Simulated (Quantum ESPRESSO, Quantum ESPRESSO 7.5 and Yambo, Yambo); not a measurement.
# A GW chain in Yambo: WS2 (multilayer of trigonal-prismatic sheets)

Aim: the G0W0 gap of WS2 (multilayer of trigonal-prismatic sheets) on PBE, step by step.

Calculated with Quantum ESPRESSO 7.5 and Yambo 5.3.0; PBE and many-body steps on it, plane waves.

## (1) The structure

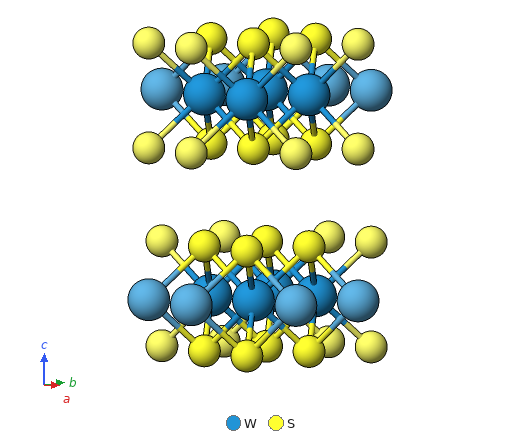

The cell as given, from the side, with the c axis up (tungsten blue, sulfur yellow). 2×2×1 cells are drawn. Some periodic images of atoms are drawn too.

The cell holds 6 atoms: 2 W and 4 S. Cell: a = 3.159 Å, b = 3.159 Å, c = 27.000 Å, α = 90.0°, β = 90.0°, γ = 120.0°. Vacuum lies along c.

The structure was relaxed with PBE-D3(BJ). The runs that relaxed it are not among those shown. Spin-orbit coupling is left out unless a step names it.

## (2) Ground state

This step: Quantum ESPRESSO 7.5; DFT, PBE, plane waves, norm-conserving pseudopotentials.

The ground-state density comes first.

The input, pw.in:

```
&control
  calculation = 'scf'
  prefix = 'x'
  outdir = 'o'
  pseudo_dir = 'pseudo'
/
&system
  ibrav = 0
  nat = 6
  ntyp = 2
  ecutwfc = 62.0
  nbnd = 33
  force_symmorphic = .true.
/
&electrons
  conv_thr = 1e-10
  electron_maxstep = 80
  mixing_beta = 0.5
/
ATOMIC_SPECIES
  W 183.84 W.upf
  S 32.06 S.upf
CELL_PARAMETERS angstrom
  3.1588110141 -0.0000000000 0.0000000000
  -1.5794055070 2.7356105839 0.0000000000
  0.0000000000 0.0000000000 27.0000000000
ATOMIC_POSITIONS crystal
  W 0.3333333333 0.6666666667 0.3863408699
  S 0.6666666667 0.3333333333 0.4446478369
  S 0.6666666667 0.3333333333 0.3279764369
  W 0.6666666667 0.3333333333 0.6136591301
  S 0.3333333333 0.6666666667 0.6720235631
  S 0.3333333333 0.6666666667 0.5553521631
K_POINTS automatic
  12 12 1 0 0 0
```

On the command line:

```
> OMP_NUM_THREADS=1 mpirun -n 8 pw.x -nk 8 -in pw.in > pw.out
```

The program printed:

```text
Program PWSCF v.7.5 starts

     This program is part of the open-source Quantum ESPRESSO suite
     for quantum simulation of materials; please cite
         "P. Giannozzi et al., J. Phys.:Condens. Matter 21 395502 (2009);
         "P. Giannozzi et al., J. Phys.:Condens. Matter 29 465901 (2017);
         "P. Giannozzi et al., J. Chem. Phys. 152 154105 (2020);
     in publications or presentations arising from this work. More details at
     Message from routine setup:
     using ibrav=0 with symmetry is DISCOURAGED, use correct ibrav instead

     G-vector sticks info

     bravais-lattice index     =            0
     lattice parameter (alat)  =       5.9693  a.u.
     unit-cell volume          =    1574.4841 (a.u.)^3
     number of atoms/cell      =            6
     number of atomic types    =            2
     number of electrons       =        52.00
     number of Kohn-Sham states=           33
     kinetic-energy cutoff     =      62.0000  Ry
     charge density cutoff     =     248.0000  Ry
     scf convergence threshold =      1.0E-10
     mixing beta               =       0.5000
     number of iterations used =            8  plain     mixing
     Exchange-correlation= PBE
                           (   1   4   3   4   0   0   0)

     celldm(1)=   5.969288  celldm(2)=   0.000000  celldm(3)=   0.000000
     celldm(4)=   0.000000  celldm(5)=   0.000000  celldm(6)=   0.000000

     crystal axes: (cart. coord. in units of alat)
               a(1) = (   1.000000  -0.000000   0.000000 )
               a(2) = (  -0.500000   0.866025   0.000000 )
               a(3) = (   0.000000   0.000000   8.547520 )

     reciprocal axes: (cart. coord. in units 2 pi/alat)
               b(1) = (  1.000000  0.577350 -0.000000 )
               b(2) = (  0.000000  1.154701 -0.000000 )
               b(3) = ( -0.000000 -0.000000  0.116993 )
     Pseudo is Norm-conserving + core correction, Zval = 14.0
     Generated using ONCVPSP code by D. R. Hamann
     Using radial grid of 1396 points,  8 beta functions with:
     Pseudo is Norm-conserving + core correction, Zval =  6.0
     Generated using ONCVPSP code by D. R. Hamann
     Using radial grid of 1146 points,  6 beta functions with:
     W                14.00   183.84000     W ( 1.00)
     S                 6.00    32.06000     S ( 1.00)

     12 Sym. Ops., with inversion, found

   Cartesian axes

     site n.     atom                  positions (alat units)
         1        W      tau(   1) = (  -0.0000000   0.5773503   3.3022563  )
         2        S      tau(   2) = (   0.5000000   0.2886751   3.8006362  )
         3        S      tau(   3) = (   0.5000000   0.2886751   2.8033851  )
         4        W      tau(   4) = (   0.5000000   0.2886751   5.2452636  )
         5        S      tau(   5) = (  -0.0000000   0.5773503   5.7441348  )
         6        S      tau(   6) = (  -0.0000000   0.5773503   4.7468837  )

     number of k points=    19
                       cart. coord. in units 2pi/alat
        k(    1) = (   0.0000000   0.0000000   0.0000000), wk =   0.0138889
        k(    2) = (   0.0000000   0.0962250   0.0000000), wk =   0.0833333
        k(    3) = (   0.0000000   0.1924501   0.0000000), wk =   0.0833333
        k(    4) = (   0.0000000   0.2886751   0.0000000), wk =   0.0833333
        k(    5) = (   0.0000000   0.3849002   0.0000000), wk =   0.0833333
        k(    6) = (   0.0000000   0.4811252   0.0000000), wk =   0.0833333
        k(    7) = (   0.0000000  -0.5773503   0.0000000), wk =   0.0416667
        k(    8) = (   0.0833333   0.1443376   0.0000000), wk =   0.0833333
        k(    9) = (   0.0833333   0.2405626   0.0000000), wk =   0.1666667
        k(   10) = (   0.0833333   0.3367877   0.0000000), wk =   0.1666667
     [... 7 further rows ...]
        k(   18) = (   0.2500000   0.5292377   0.0000000), wk =   0.1666667
        k(   19) = (   0.3333333   0.5773503   0.0000000), wk =   0.0277778

     Dense  grid:   103641 G-vectors     FFT dimensions: (  30,  30, 256)

     Initial potential from superposition of free atoms

     starting charge      51.9988, renormalised to      52.0000
     Starting wfcs are   36 randomized atomic wfcs

     per-process dynamical memory:    98.0 Mb

     Self-consistent Calculation

     iteration #  1     ecut=    62.00 Ry     beta= 0.50

     Threshold (ethr) on eigenvalues was too large:
     Diagonalizing with lowered threshold

     total energy              =    -392.02890677 Ry
     estimated scf accuracy    <       0.18605307 Ry

     iteration #  2     ecut=    62.00 Ry     beta= 0.50

     total energy              =    -392.05208845 Ry
     estimated scf accuracy    <       0.03518177 Ry

     iteration #  3     ecut=    62.00 Ry     beta= 0.50

     total energy              =    -392.05728512 Ry
     estimated scf accuracy    <       0.04768452 Ry

     iteration #  4     ecut=    62.00 Ry     beta= 0.50

     total energy              =    -392.06264525 Ry
     estimated scf accuracy    <       0.00438442 Ry

     iteration #  5     ecut=    62.00 Ry     beta= 0.50

     total energy              =    -392.06282514 Ry
     estimated scf accuracy    <       0.01554197 Ry

     iteration #  6     ecut=    62.00 Ry     beta= 0.50

     total energy              =    -392.06410734 Ry
     estimated scf accuracy    <       0.00036911 Ry

     iteration #  7     ecut=    62.00 Ry     beta= 0.50

     total energy              =    -392.06417745 Ry
     estimated scf accuracy    <       0.00003158 Ry

     iteration #  8     ecut=    62.00 Ry     beta= 0.50

     total energy              =    -392.06418732 Ry
     estimated scf accuracy    <       0.00000993 Ry

     iteration #  9     ecut=    62.00 Ry     beta= 0.50

     total energy              =    -392.06418802 Ry
     estimated scf accuracy    <       0.00000063 Ry

     iteration # 10     ecut=    62.00 Ry     beta= 0.50

     total energy              =    -392.06418823 Ry
     estimated scf accuracy    <       0.00000028 Ry

     iteration # 11     ecut=    62.00 Ry     beta= 0.50

     total energy              =    -392.06418826 Ry
     estimated scf accuracy    <          5.3E-09 Ry

     iteration # 12     ecut=    62.00 Ry     beta= 0.50

     total energy              =    -392.06418826 Ry
     estimated scf accuracy    <          2.5E-09 Ry

     iteration # 13     ecut=    62.00 Ry     beta= 0.50

     total energy              =    -392.06418826 Ry
     estimated scf accuracy    <          2.4E-10 Ry

     iteration # 14     ecut=    62.00 Ry     beta= 0.50

     End of self-consistent calculation

          k = 0.0000 0.0000 0.0000 ( 13069 PWs)   bands (ev):

   -72.0450 -72.0450 -36.2986 -36.2986 -36.1185 -36.1185 -36.1185 -36.1185
   -12.9485 -12.8211 -11.3616 -11.1332  -4.7748  -4.2199  -0.8538  -0.8538
    -0.8458  -0.8458  -0.7680   0.3324   0.3815   0.3815   0.4105   0.4105
     1.6537   2.3606   4.8888   4.8888   4.9029   4.9029   4.9915   4.9915
     5.0826

          k = 0.0000 0.0962 0.0000 ( 13023 PWs)   bands (ev):

   -72.0437 -72.0437 -36.2942 -36.2941 -36.1431 -36.1431 -36.1242 -36.1242
   -12.8311 -12.7037 -11.3136 -11.0922  -4.6354  -4.0805  -1.1620  -1.1485
    -0.9992  -0.7406  -0.7292  -0.2749   0.1952   0.2267   0.4541   0.7523
     1.6340   2.2027   4.7515   4.7868   4.7990   4.8592   4.8655   4.9791
     5.1108

          k = 0.0000 0.1925 0.0000 ( 13055 PWs)   bands (ev):

   -72.0403 -72.0403 -36.2820 -36.2820 -36.2099 -36.2099 -36.1398 -36.1398
   -12.4961 -12.3694 -11.1769 -10.9761  -4.2579  -3.7097  -1.8803  -1.8455
    -1.5008  -1.0103  -0.4319  -0.4082  -0.2353  -0.2013   0.3712   0.7592
     1.4728   1.7068   4.2349   4.5266   4.6401   4.7664   4.7855   5.0032
     5.5793

          k = 0.0000 0.2887 0.0000 ( 13041 PWs)   bands (ev):

     [... further k-points ...]

     highest occupied, lowest unoccupied level (ev):     2.3606    3.7569

!    total energy              =    -392.06418826 Ry
     estimated scf accuracy    <          2.1E-11 Ry

     The total energy is the sum of the following terms:
     one-electron contribution =   -3277.02818050 Ry
     hartree contribution      =    1642.44904219 Ry
     xc contribution           =     -91.85502348 Ry
     ewald contribution        =    1334.36997353 Ry

     convergence has been achieved in  14 iterations

     XML data file, charge density, pseudopotentials, collected wavefunctions

=------------------------------------------------------------------------------=
   JOB DONE.
=------------------------------------------------------------------------------=
```

Elapsed: 39 s, on 8 MPI ranks of Arm Neoverse V1, shared host; peak memory 1.2 GiB; 5.1 min of CPU time.

This step gave:

```yaml
total_energy: -5334.3050 eV
gap: 1.396 eV
k_of_the_valence_top: 0, 0, 0
k_of_the_conduction_bottom: 0.1667, 0.1667, 0
least_direct_gap: 1.874 eV
```

The gap is indirect, with the least direct gap 0.48 eV higher.

## (3) Bands along the symmetry lines

The cheap functional maps the bands first; the places of the edges decide which points the dearer methods must see.

The input, pw.in:

```
&control
  calculation = 'bands'
  prefix = 'x'
  outdir = 'o'
  pseudo_dir = 'pseudo'
/
&system
  ibrav = 0
  nat = 6
  ntyp = 2
  ecutwfc = 62.0
  nbnd = 32
  force_symmorphic = .true.
/
&electrons
  conv_thr = 1e-9
  electron_maxstep = 80
  diago_full_acc = .true.
  diago_thr_init = 5e-6
/
ATOMIC_SPECIES
  W 183.84 W.upf
  S 32.06 S.upf
CELL_PARAMETERS angstrom
  3.1588110141 -0.0000000000 0.0000000000
  -1.5794055070 2.7356105839 0.0000000000
  0.0000000000 0.0000000000 27.0000000000
ATOMIC_POSITIONS crystal
  W 0.3333333333 0.6666666667 0.3863408699
  S 0.6666666667 0.3333333333 0.4446478369
  S 0.6666666667 0.3333333333 0.3279764369
  W 0.6666666667 0.3333333333 0.6136591301
  S 0.3333333333 0.6666666667 0.6720235631
  S 0.3333333333 0.6666666667 0.5553521631
K_POINTS crystal
  25
  0.00000000 0.00000000 0.00000000 1
  0.06250000 0.00000000 0.00000000 1
  0.12500000 0.00000000 0.00000000 1
  0.18750000 0.00000000 0.00000000 1
  0.25000000 0.00000000 0.00000000 1
  0.31250000 0.00000000 0.00000000 1
  0.37500000 0.00000000 0.00000000 1
  0.43750000 0.00000000 0.00000000 1
  0.50000000 0.00000000 0.00000000 1
  0.47916667 0.04166667 0.00000000 1
  0.45833333 0.08333333 0.00000000 1
  0.43750000 0.12500000 0.00000000 1
  0.41666666 0.16666666 0.00000000 1
  0.39583333 0.20833333 0.00000000 1
  0.37500000 0.25000000 0.00000000 1
  0.35416666 0.29166666 0.00000000 1
  0.33333333 0.33333333 0.00000000 1
  0.29166666 0.29166666 0.00000000 1
  0.25000000 0.25000000 0.00000000 1
  0.20833333 0.20833333 0.00000000 1
  0.16666666 0.16666666 0.00000000 1
  0.12500000 0.12500000 0.00000000 1
  0.08333333 0.08333333 0.00000000 1
  0.04166667 0.04166667 0.00000000 1
  0.00000000 0.00000000 0.00000000 1
```

The program printed:

```text
[banner, memory and clock lines left out]
Program PWSCF v.7.5 starts

     Atomic positions and unit cell read from directory:
     o/x.save/

     Message from routine setup:
     using ibrav=0 with symmetry is DISCOURAGED, use correct ibrav instead

     G-vector sticks info

     bravais-lattice index     =            0
     lattice parameter (alat)  =       5.9693  a.u.
     unit-cell volume          =    1574.4841 (a.u.)^3
     number of atoms/cell      =            6
     number of atomic types    =            2
     number of electrons       =        52.00
     number of Kohn-Sham states=           32
     kinetic-energy cutoff     =      62.0000  Ry
     charge density cutoff     =     248.0000  Ry
     Exchange-correlation= PBE
                           (   1   4   3   4   0   0   0)

     celldm(1)=   5.969288  celldm(2)=   0.000000  celldm(3)=   0.000000
     celldm(4)=   0.000000  celldm(5)=   0.000000  celldm(6)=   0.000000

     crystal axes: (cart. coord. in units of alat)
               a(1) = (   1.000000  -0.000000   0.000000 )
               a(2) = (  -0.500000   0.866025   0.000000 )
               a(3) = (   0.000000   0.000000   8.547520 )

     reciprocal axes: (cart. coord. in units 2 pi/alat)
               b(1) = (  1.000000  0.577350 -0.000000 )
               b(2) = (  0.000000  1.154701 -0.000000 )
               b(3) = ( -0.000000 -0.000000  0.116993 )
     Pseudo is Norm-conserving + core correction, Zval = 14.0
     Generated using ONCVPSP code by D. R. Hamann
     Using radial grid of 1396 points,  8 beta functions with:
     Pseudo is Norm-conserving + core correction, Zval =  6.0
     Generated using ONCVPSP code by D. R. Hamann
     Using radial grid of 1146 points,  6 beta functions with:
     W                14.00   183.84000     W ( 1.00)
     S                 6.00    32.06000     S ( 1.00)

     12 Sym. Ops., with inversion, found

   Cartesian axes

     site n.     atom                  positions (alat units)
         1        W      tau(   1) = (  -0.0000000   0.5773503   3.3022563  )
         2        S      tau(   2) = (   0.5000000   0.2886751   3.8006362  )
         3        S      tau(   3) = (   0.5000000   0.2886751   2.8033851  )
         4        W      tau(   4) = (   0.5000000   0.2886751   5.2452636  )
         5        S      tau(   5) = (  -0.0000000   0.5773503   5.7441348  )
         6        S      tau(   6) = (  -0.0000000   0.5773503   4.7468837  )

     number of k points=    25
                       cart. coord. in units 2pi/alat
        k(    1) = (   0.0000000   0.0000000   0.0000000), wk =   0.0800000
        k(    2) = (   0.0625000   0.0360844   0.0000000), wk =   0.0800000
        k(    3) = (   0.1250000   0.0721688   0.0000000), wk =   0.0800000
[...]
[... 13 further rows ...]
        k(   24) = (   0.0416667   0.0721688   0.0000000), wk =   0.0800000
        k(   25) = (   0.0000000   0.0000000   0.0000000), wk =   0.0800000

     Dense  grid:   103641 G-vectors     FFT dimensions: (  30,  30, 256)

     The potential is recalculated from file :
     o/x.save/charge-density

     Starting wfcs are   36 randomized atomic wfcs

     Band Structure Calculation

     End of band structure calculation

          k = 0.0000 0.0000 0.0000 ( 13069 PWs)   bands (ev):

   -72.0450 -72.0450 -36.2987 -36.2986 -36.1186 -36.1186 -36.1186 -36.1186
   -12.9486 -12.8212 -11.3616 -11.1333  -4.7748  -4.2199  -0.8539  -0.8539
    -0.8459  -0.8459  -0.7681   0.3324   0.3815   0.3815   0.4104   0.4104
[...]
k = 0.0625 0.0361 0.0000 ( 13027 PWs)   bands (ev):

[...]
k = 0.1250 0.0722 0.0000 ( 13023 PWs)   bands (ev):

[...]
k = 0.0417 0.0722 0.0000 ( 13011 PWs)   bands (ev):

[...]
k = 0.0000 0.0000 0.0000 ( 13069 PWs)   bands (ev):

[...]
-0.8459  -0.8459  -0.7681   0.3324   0.3815   0.3815   0.4104   0.4104
     1.6536   2.3605   4.8887   4.8888   4.9030   4.9034   4.9914   4.9915

     XML data file, pseudopotentials, collected wavefunctions
```

Wall time 14 s (8 MPI ranks); peak memory 1 GiB; 1.9 min of CPU time.

This step gave:

```yaml
gap: 1.396 eV
k_of_the_valence_top: 0, 0, 0
k_of_the_conduction_bottom: 0.1667, 0.1667, 0
least_direct_gap: 1.874 eV
```

The gap is 1.396 eV, as in the run before at this level.

The electronic bands at the labelled points (eV, zero at the top of the highest filled band):

| point | band 23 | band 24 | band 25 | band 26 | band 27 | band 28 | band 29 | band 30 |
| --- | --- | --- | --- | --- | --- | --- | --- | --- |
| Γ | -1.95 | -1.95 | -0.71 | 0.00 | 2.53 | 2.53 | 2.54 | 2.54 |
| M | -1.67 | -1.57 | -1.40 | -1.31 | 2.55 | 2.58 | 2.91 | 3.06 |
| K | -2.80 | -2.80 | -0.45 | -0.34 | 1.53 | 1.53 | 2.56 | 3.19 |
| Γ | -1.95 | -1.95 | -0.71 | 0.00 | 2.53 | 2.53 | 2.54 | 2.54 |

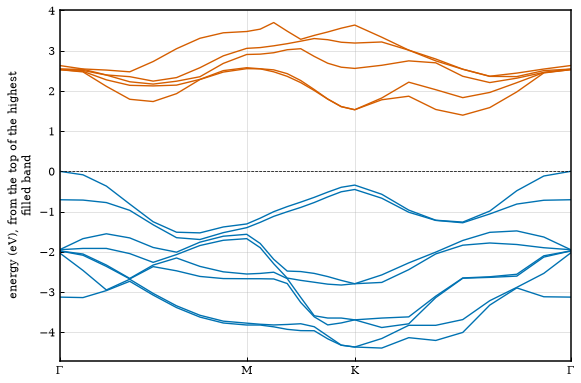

Electronic bands along the path; lines of filled and empty bands in two colours.

(Continued in part 2 of 3.)

[Paths, hosts, dates, memory and timing lines, banners, echoed tables and standing remarks are left out of the program output.]

[Logs are printed without paths, hosts, clocks, repeated set-up lines and the standing remarks that a program may print on its own settings, such as how far it seeks lower states.]

[Runs of the session that timed out or met a known fault of the program may be left out.]

[Hosts, paths, dates, database ids (printed as entryN), source tags and the programs' standing remarks are cut or masked in the printed files.]
